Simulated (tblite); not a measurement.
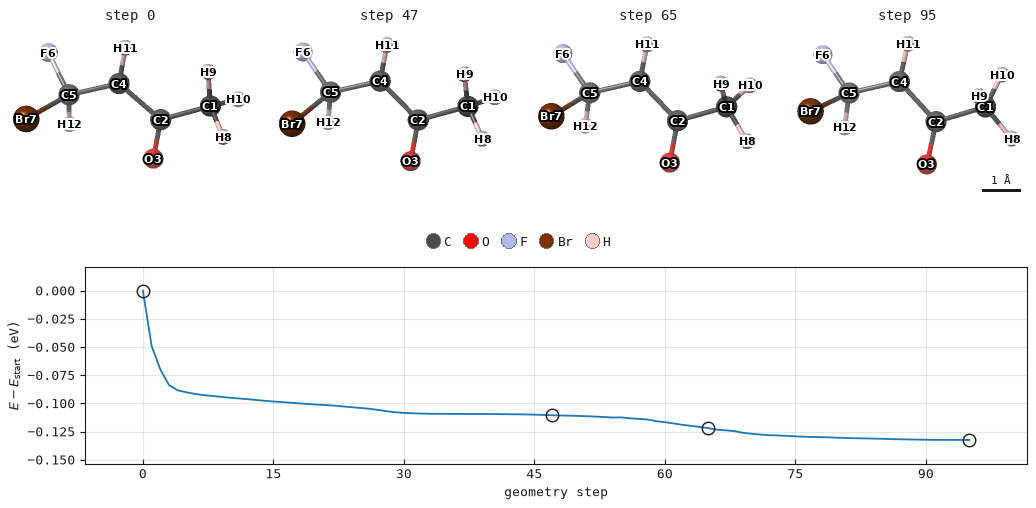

Frames of a relaxation of C₄H₅BrFO (multiplicity 2), marked on the history of the run. The picture is a ball-and-stick view, seen at a tilt.

Computed with GFN2-xTB geometry optimisation, gas phase (tblite). 

> Describe the path.

After 95 geometry steps the energy has fallen by 0.132 eV. The largest moves after the best rigid fit, 0.83 Å, are those of H9 and H10. Largest moves by element: H 0.83 Å, Br 0.35 Å, O 0.32 Å, C 0.27 Å, F 0.14 Å. Near-neighbour distances that change, for instance: C5–Br7 1.953 → 2.107 Å, C4–C5 1.476 → 1.434 Å, C2–C4 1.470 → 1.445 Å, C1–C2 1.491 → 1.506 Å. Among the angles between lasting bonds that change: C4–C5–F6 110.5° → 116.1°, Br7–C5–H12 107.3° → 102.2°, F6–C5–Br7 109.2° → 104.8°. Groups turn about C1–C2 by about 60°. Cost: 0.42 s on 1 thread of Arm Neoverse V2, with other jobs on the host. From step 0 to 47: Br7 moves most (0.24 Å), energy −0.111 eV. From step 47 to 65: H atoms move most (0.35 Å), energy −0.011 eV. From step 65 to 95: H atoms move most (0.37 Å), energy −0.010 eV.

| step | E − E(0), eV |
| --- | --- |
| 0 | 0.0000 |
| 1 | -0.0489 |
| 2 | -0.0699 |
| 3 | -0.0837 |
| 4 | -0.0884 |
| 5 | -0.0902 |
| 6 | -0.0916 |
| 7 | -0.0927 |
| 8 | -0.0934 |
| 9 | -0.0942 |
| 10 | -0.0950 |
| 14 | -0.0977 |
| 19 | -0.1006 |
| 23 | -0.1027 |
| 28 | -0.1069 |
| 32 | -0.1090 |
| 37 | -0.1094 |
| 41 | -0.1096 |
| 46 | -0.1102 |
| 50 | -0.1111 |
| 55 | -0.1124 |
| 59 | -0.1158 |
| 64 | -0.1209 |
| 68 | -0.1246 |
| 73 | -0.1285 |
| 77 | -0.1298 |
| 82 | -0.1309 |
| 86 | -0.1317 |
| 91 | -0.1323 |
| 95 | -0.1324 |
